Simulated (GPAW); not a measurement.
## AlN (honeycomb monolayer): changed settings of a GW run in GPAW

What do changed inputs do to GW on AlN (honeycomb monolayer)?

Method: LDA and many-body steps on it, plane waves, in GPAW 26.7.0.

## 1. Set-up

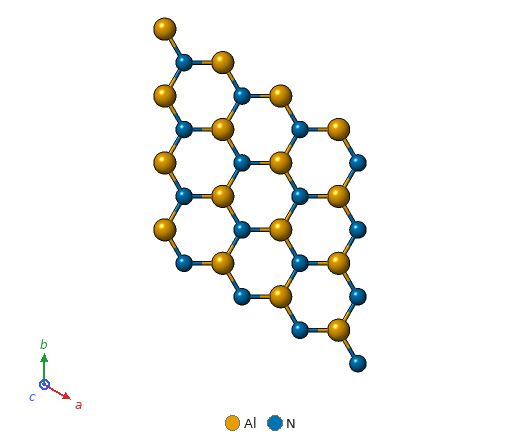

The cell as given, from above (aluminium orange, nitrogen blue). 4×4×1 cells are drawn.

The cell holds 2 atoms: 1 Al and 1 N. Its edges and angles: a = 3.092 Å, b = 3.092 Å, c = 11.400 Å, α = 90.0°, β = 90.0°, γ = 120.0°. Vacuum lies along c.

Structure file:

```xyz
2
Lattice="3.0918 0.0000 0.0000 -1.5459 2.6776 0.0000 0.0000 0.0000 11.4000" Properties=species:S:1:pos:R:3
Al    0.0000    1.7851    5.7000
N     1.5459    0.8925    5.7000
```

The structure was relaxed with LDA. The runs that relaxed it are not among those shown.

## 2. Base

This step: GPAW 26.7.0; G0W0 on LDA, plane waves, PAW.

G0W0 replaces the xc potential by the self-energy, built once from these orbitals. Only a window of levels is corrected, while the sums run over the empty bands that the input names.

Input file run.py:

```python
import json
import numpy as np
from gpaw.mpi import world
from gpaw.response.g0w0 import G0W0

gw = G0W0('full.gpw',
    filename='gw',
    kpts=[0, 9],
    bands=(2, 6),
    ecut=30,
    nbands=35,
    truncation='2D',
    integrate_gamma='sphere',
    q0_correction=True,
    frequencies={'type': 'nonlinear', 'domega0': 0.15, 'omega2': 15.0},
    eta=0.1,
    nblocksmax=True)
gw.calculate()
res = {mode: {k: v for k, v in r.items() if k != 'sigma_eskwn'}
       for mode, r in gw.all_results.items()}

if world.rank == 0:
    with open('result.json', 'w') as f:
        json.dump(res, f, default=lambda x: x.tolist())
```

Started as:

```sh
$ mpirun -n 4 gpaw python run.py
```

Numbers of over 12 decimals in the logs are rounded to 6 here.

What it wrote:

```text
Using integrator: PointIntegrator
NonLinearFrequencyDescriptor(from 0.000 to 43.686 eV, 133 points)
Nonperiodic BCs:  [False False  True]
Using integrator: PointIntegrator
NonLinearFrequencyDescriptor(from 0.000 to 43.686 eV, 133 points)
Nonperiodic BCs:  [False False  True]
Applying analytical 2D correction to W:
    Evaluating Gamma point contribution to W on a 13x13x1 grid
  ___  _ _ _
 |   || | | |
 | | || | | |
 |__ ||_____|
 |___|

BZ k-points: Symmetries present (total): 12

  [... matrices ...]
144 k-points: 12 x 12 x 1 Monkhorst-Pack grid + [1/24,1/24,0.000000]
19 k-points in the irreducible part of the Brillouin zone
       k-points in crystal coordinates                weights
   0:    -0.00000000   -0.00000000    0.00000000          1/144
   1:     0.08333333   -0.00000000    0.00000000          6/144
   2:     0.16666667   -0.08333333    0.00000000          6/144
   3:     0.16666667   -0.00000000    0.00000000          6/144
   4:     0.25000000   -0.08333333    0.00000000         12/144
   5:     0.25000000   -0.00000000    0.00000000          6/144
   6:     0.33333333   -0.16666667    0.00000000          6/144
   7:     0.33333333   -0.08333333    0.00000000         12/144
   8:     0.33333333   -0.00000000    0.00000000          6/144
   9:     0.33333333    0.33333333    0.00000000          2/144
          ...
  18:     0.50000000    0.50000000    0.00000000          3/144

Distributing spins, k-points and bands (1 x 2 x 4) over 1 process
Number of blocks: 4

Quasi particle states:
k-points (IBZ indices): [0, 9]
Band range: (2, 6)
  [... matrices ...]
Computational parameters:
Plane wave cut-off: 30 eV
Number of bands: 35
Coulomb cutoff: 2D
Broadening: 0.1 eV

fxc modes: GW
Kernel: RPA
Using full-frequency real axis integration
Summing all q:

Calculating screened Coulomb potential
2D Coulomb truncation
NonLinearFrequencyDescriptor(from 0.000 to 43.686 eV, 133 points)
Removing empty qpoint cache files...

Calculating chi0 body with:
    Ground state adapter containing:
    Number of spins: 1
    Number of kpoints: 144
    Number of irreducible kpoints: 19
    Number of completely occupied states: 4
    Number of partially occupied states: 4
    Occupied states memory: 1.38427734375 M / cpu

    Linear response parametrization:
    q_c: [-2.0816681711721685e-17, -2.0816681711721685e-17, 0.0]
    Number of frequency points: 133
    Planewave cutoff: 30.0
    Number of bands: 35
    Number of planewaves: 41
    Broadening (eta): 0.1
    comm.size: 4
    kncomm.size: 1
    blockcomm.size: 4

    Memory estimate of potentially large arrays:
        chi0_wGG: 0.852863 M / cpu
Integrating chi0 body.

Symmetries of q_c:
    Direct symmetries (Uq -> q): 12
    Indirect symmetries (TUq -> q): 12
In total 24 allowed symmetries.

  [... matrices ...]
19 groups of equivalent kpoints. 86.805556% reduction.

Integral kind: spectral function
Integrating chi0 head and wings.

Symmetries of q_c:
    Direct symmetries (Uq -> q): 12
    Indirect symmetries (TUq -> q): 12
In total 24 allowed symmetries.

  [... matrices ...]
19 groups of equivalent kpoints. 86.805556% reduction.

Integral kind: spectral function wings

Calculating chi0 body with:
    Ground state adapter containing:
    Number of spins: 1
    Number of kpoints: 144
    Number of irreducible kpoints: 19
    Number of completely occupied states: 4
    Number of partially occupied states: 4
[... the further q-points ...]

Results:
f:      Occupation numbers
eps:     KS-eigenvalues [eV]
vxc:     KS vxc [eV]
exx:     Exact exchange [eV]
sigma:   Self-energies [eV]
dsigma:  Self-energy derivatives
Z:       Renormalization factors
qp:      QP-energies [eV]

k-point 0 (0): (-0.000, -0.000, 0.000)                GW
band       f     eps     vxc     exx   sigma  dsigma       Z      qp
                                                                   GW
   2   1.000  -3.803 -18.117 -22.237   3.159  -0.269   0.788  -4.560
   3   1.000  -3.803 -18.117 -22.237   3.159  -0.269   0.788  -4.560
   4   0.000  -0.107  -7.770  -4.256  -1.959  -0.160   0.862   1.233
   5   0.000   2.251  -5.544  -2.887  -1.319  -0.142   0.876   3.422

k-point 1 (9): (0.333, 0.333, 0.000)                GW
band       f     eps     vxc     exx   sigma  dsigma       Z      qp
                                                                   GW
   2   1.000  -6.821 -15.399 -20.466   3.522  -0.348   0.742  -7.967
   3   1.000  -3.110 -15.827 -19.540   2.628  -0.270   0.788  -3.965
   4   0.000   2.942  -8.937  -4.078  -2.590  -0.214   0.824   4.810
   5   0.000   5.105 -10.606  -5.198  -2.802  -0.287   0.777   7.130
```

It took 59 s on 4 MPI ranks of Arm Neoverse V2, shared host; peak memory 1.7 GiB.

This step gave:

```
G0W0 gap on the points computed              : 5.199 eV
least direct G0W0 gap on the computed points : 5.793 eV
Z at the valence top                         : 0.7876
Z at the conduction bottom                   : 0.8617
starting gap on the mesh                     : 3.003 eV
k of the valence top                         : 0.3333, 0.3333, 0
k of the conduction bottom                   : 0, 0, 0
```

The gap on the mesh goes from 3.00 eV to 5.20 eV, a correction of +2.20 eV.

## 3. No empty band in the sums

run.py: that of step 2 with these lines changed.

```diff
@@ -9,4 +9,4 @@
     bands=(2, 6),
-    ecut=30,
-    nbands=35,
+    ecut=40,
+    nbands=4,
     truncation='2D',
```

Started as:

```sh
$ mpirun -n 4 gpaw python run.py
```

What it wrote:

```text
Using integrator: PointIntegrator
NonLinearFrequencyDescriptor(from 0.000 to 13.625 eV, 67 points)
Nonperiodic BCs:  [False False  True]
Using integrator: PointIntegrator
NonLinearFrequencyDescriptor(from 0.000 to 13.625 eV, 67 points)
Nonperiodic BCs:  [False False  True]
Applying analytical 2D correction to W:
    Evaluating Gamma point contribution to W on a 13x13x1 grid
  ___  _ _ _
 |   || | | |
 | | || | | |
 |__ ||_____|
 |___|

BZ k-points: Symmetries present (total): 12

  [... matrices ...]
144 k-points: 12 x 12 x 1 Monkhorst-Pack grid + [1/24,1/24,0.000000]
19 k-points in the irreducible part of the Brillouin zone
       k-points in crystal coordinates                weights
   0:    -0.00000000   -0.00000000    0.00000000          1/144
   1:     0.08333333   -0.00000000    0.00000000          6/144
   2:     0.16666667   -0.08333333    0.00000000          6/144
[...]
9:     0.33333333    0.33333333    0.00000000          2/144
          ...
  18:     0.50000000    0.50000000    0.00000000          3/144

Distributing spins, k-points and bands (1 x 2 x 4) over 1 process
Number of blocks: 4

Quasi particle states:
k-points (IBZ indices): [0, 9]
Band range: (2, 6)
  [... matrices ...]
Computational parameters:
Plane wave cut-off: 40 eV
Number of bands: 4
Coulomb cutoff: 2D
Broadening: 0.1 eV

fxc modes: GW
Kernel: RPA
Using full-frequency real axis integration
Summing all q:

Calculating screened Coulomb potential
2D Coulomb truncation
NonLinearFrequencyDescriptor(from 0.000 to 13.625 eV, 67 points)
Removing empty qpoint cache files...

Calculating chi0 body with:
    Ground state adapter containing:
    Number of spins: 1
    Number of kpoints: 144
    Number of irreducible kpoints: 19
    Number of completely occupied states: 4
[...]
q_c: [-2.0816681711721685e-17, -2.0816681711721685e-17, 0.0]
    Number of frequency points: 67
    Planewave cutoff: 40.0
    Number of bands: 4
    Number of planewaves: 65
    Broadening (eta): 0.1
    comm.size: 4
    kncomm.size: 1
    blockcomm.size: 4

    Memory estimate of potentially large arrays:
        chi0_wGG: 1.079845 M / cpu
Integrating chi0 body.

Symmetries of q_c:
    Direct symmetries (Uq -> q): 12
    Indirect symmetries (TUq -> q): 12
In total 24 allowed symmetries.

  [... matrices ...]
19 groups of equivalent kpoints. 86.805556% reduction.

Integral kind: spectral function
Integrating chi0 head and wings.

Symmetries of q_c:
    Direct symmetries (Uq -> q): 12
    Indirect symmetries (TUq -> q): 12
In total 24 allowed symmetries.

  [... matrices ...]
19 groups of equivalent kpoints. 86.805556% reduction.

Integral kind: spectral function wings

Calculating chi0 body with:
    Ground state adapter containing:
    Number of spins: 1
    Number of kpoints: 144
    Number of irreducible kpoints: 19
    Number of completely occupied states: 4
    Number of partially occupied states: 4
[... the further q-points ...]

Results:
f:      Occupation numbers
eps:     KS-eigenvalues [eV]
vxc:     KS vxc [eV]
exx:     Exact exchange [eV]
sigma:   Self-energies [eV]
dsigma:  Self-energy derivatives
Z:       Renormalization factors
qp:      QP-energies [eV]

k-point 0 (0): (-0.000, -0.000, 0.000)                GW
band       f     eps     vxc     exx   sigma  dsigma       Z      qp
                                                                   GW
   2   1.000  -3.803 -18.117 -22.237   0.000   0.000   1.000  -7.923
   3   1.000  -3.803 -18.117 -22.237   0.000   0.000   1.000  -7.923
   4   0.000  -0.107  -7.770  -4.256   0.000   0.000   1.000   3.408
[...]
k-point 1 (9): (0.333, 0.333, 0.000)                GW
band       f     eps     vxc     exx   sigma  dsigma       Z      qp
                                                                   GW
[...]
4   0.000   2.942  -8.937  -4.078   0.000   0.000   1.000   7.801
   5   0.000   5.105 -10.606  -5.198   0.000   0.000   1.000  10.513
```

It took 26 s on 4 MPI ranks; peak memory 1.4 GiB.

The run ended normally, though the input holds a fault or crude settings.

The fault put into this input: no empty band in the sums. It printed a gap of 10.23 eV, an artefact of the input.

## 4. The runs together

Times are wall times on 4 MPI ranks of Arm Neoverse V2, shared host, good to a factor of about two.

| run | mesh | bands | screening cutoff (eV) | DFT gap (eV) | gap on the mesh (eV) | direct (eV) | time |
| --- | --- | --- | --- | --- | --- | --- | --- |
| base | 12×12×1 | 35 | 30 | 3.003 | 5.199 | 5.793 | 59 s |

## 5. What came out

| Quantity | Value |
| --- | --- |
| base | 5.199 eV |
| known limits | not at the basis limit |

In words: Bands and cutoff are finite, so the gap is not at the basis limit. The miss can reach some tenths of an eV and take either sign; the mesh is an error of its own. These stock PAW sets were not made for GW. In the G0W0 run levels were corrected at 2 k points alone, so a gap called «on the mesh» is the least over those, and an edge elsewhere would be missed. Mesh or cutoff lie under what a gap needs, so these runs test behaviour and cost; their gaps are not to be quoted.

[Paths, hosts, dates, memory and timing lines, banners, echoed tables and standing remarks are left out of the program output.]

[Logs are printed without paths, hosts, clocks, repeated set-up lines and the standing remarks that a program may print on its own settings, such as how far it seeks lower states.]

[Runs of the session that timed out or met a known fault of the program may be left out.]

[Hosts, paths, dates, database ids (printed as entryN), source tags and the programs' standing remarks are cut or masked in the printed files.]
